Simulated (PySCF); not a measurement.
```xyz
14
charge 0, multiplicity 1
C    -2.1498    1.2187   -0.6763
C    -0.7493    0.4716   -0.6872
O     0.0960    0.6982   -1.5825
N    -0.4062   -0.4573    0.2336
Ge    1.3132   -0.9223   -0.0066
P     2.3523    1.0089    0.5892
H    -2.3653    1.4320   -1.6984
H    -1.9474    2.1381   -0.1097
H    -2.7884    0.6545   -0.0665
H    -0.9120   -0.6728    1.1041
H     1.4826   -1.5773   -1.2684
H     1.5627   -1.8333    1.1584
H     2.3127    1.2448    1.9645
H     3.6657    0.5074    0.6642
```

Geometry: a frame of a GFN2-xTB molecular-dynamics simulation, not a minimum.

What structure does this define?

Formula C₂H₈GeNOP. As SMILES it reads `CC(=O)[NH][GeH2][PH2]`. Among its groups: amide. Coordination, clear cases only: 1 C tetrahedral; 1 C trigonal planar; 1 P trigonal pyramidal.

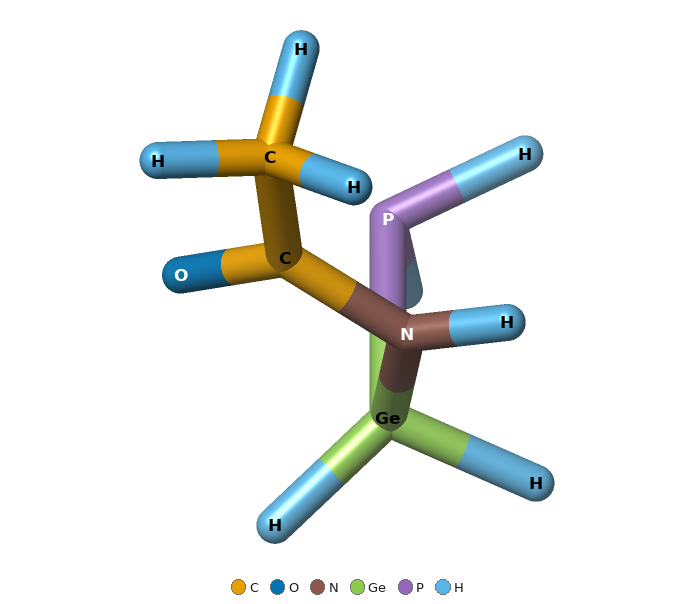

Time and hardware: the PBE0/pcSseg-1 NMR shielding run behind this (14 atoms in its input) took 58 s of wall time on one thread (processor not recorded).
